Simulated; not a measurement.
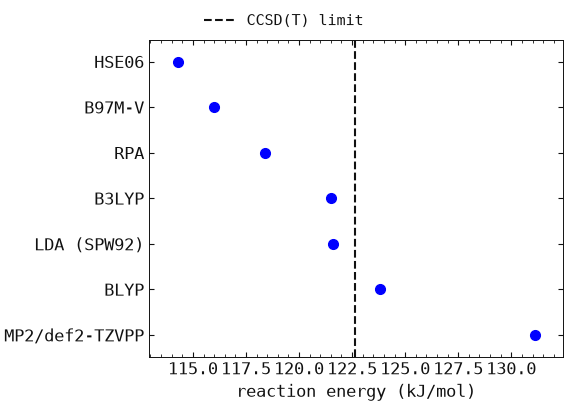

Electronic reaction energy of AlH₂OI ([OH][AlH][I]) + H₂ ([H][H]) → AlH₂I ([AlH2][I]) + H₂O (O) (SMILES in brackets) at several levels (functionals in def2-TZVPP unless a basis is named), isolated molecules at PBE0-D4 triple-zeta geometries, minima by their frequencies, no zero-point or thermal terms. The line is frozen-core CCSD(T) at the basis limit (MP2 extrapolated from triple and quadruple zeta, plus CCSD(T) less MP2 in a smaller set). RPA holds a correlation term that converges slowly with the basis, so part of the distance to the limit is basis error. No dispersion term is added to HSE06, B3LYP and BLYP. The distance of MP2/def2-TZVPP to the limit includes basis error. Core potentials past Kr.

### Which level comes closest to the line (CCSD(T) limit), and which misses most?

Closest LDA (SPW92) (121.6 kJ/mol), against 122.6 kJ/mol; farthest MP2/def2-TZVPP (131.1 kJ/mol).

### Give the values.

```tsv
level	kJ/mol	less CCSD(T) limit
HSE06	114.3	−8.3
B97M-V	116.0	−6.7
RPA	118.4	−4.2
B3LYP	121.5	−1.1
LDA (SPW92)	121.6	−1.0
BLYP	123.8	1.2
MP2/def2-TZVPP	131.1	8.5
CCSD(T) limit	122.6	0.0
```

Caveats: outer-core shells are correlated without core-valence functions, which makes the correlated values less sure; spin-orbit coupling is left out, and with I it can shift these values.
